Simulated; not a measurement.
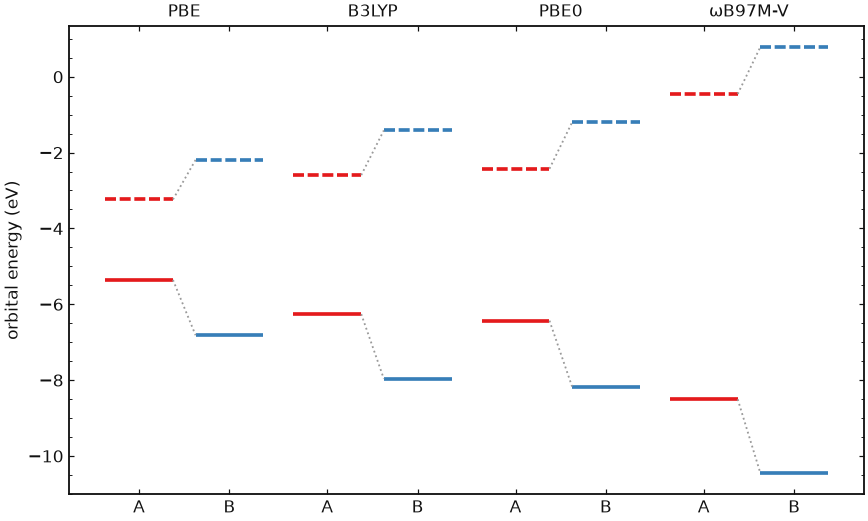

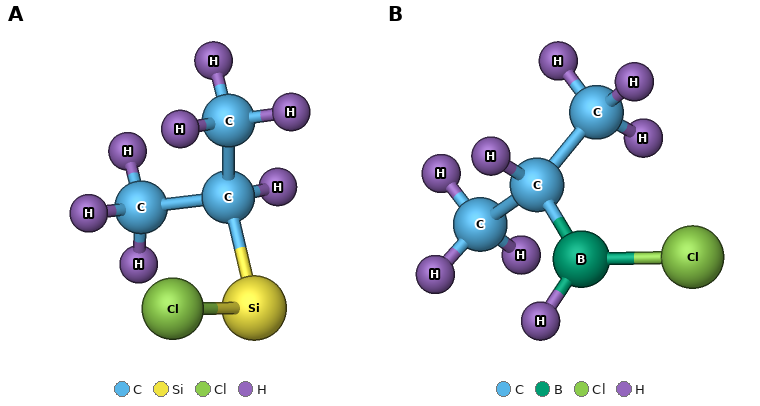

One change: A, C₃H₇ClSi (SMILES CC(C)[Si]Cl), becomes B, C₃H₈BCl (SMILES CC(C)BCl). SiCl (bound through Si) on C is replaced by BHCl (bound through B). HOMO (solid) and LUMO (dashed) computed in def2-TZVPP at PBE0-D4/def2-TZVP geometries, both minima by their frequencies, gas phase. Empty levels above zero depend strongly on the basis.

What does the change do to HOMO and LUMO?

PBE: the HOMO falls by 1.46 eV, the LUMO rises by 1.04 eV, and the separation goes from 2.12 to 4.62 eV. B3LYP: the HOMO falls by 1.71 eV, the LUMO rises by 1.18 eV, and the separation goes from 3.66 to 6.55 eV. PBE0: the HOMO falls by 1.74 eV, the LUMO rises by 1.22 eV, and the separation goes from 4.01 to 6.97 eV. ωB97M-V: the HOMO falls by 1.94 eV, the LUMO rises by 1.24 eV, and the separation goes from 8.05 to 11.23 eV.

Do the functionals agree on the effect?

They agree on the direction for both levels; the HOMO shift lies between −1.94 and −1.46 eV and the LUMO shift between 1.04 and 1.24 eV, while the separations themselves differ by up to 6.6 eV between functionals.

Note: one conformer of each flexible molecule.
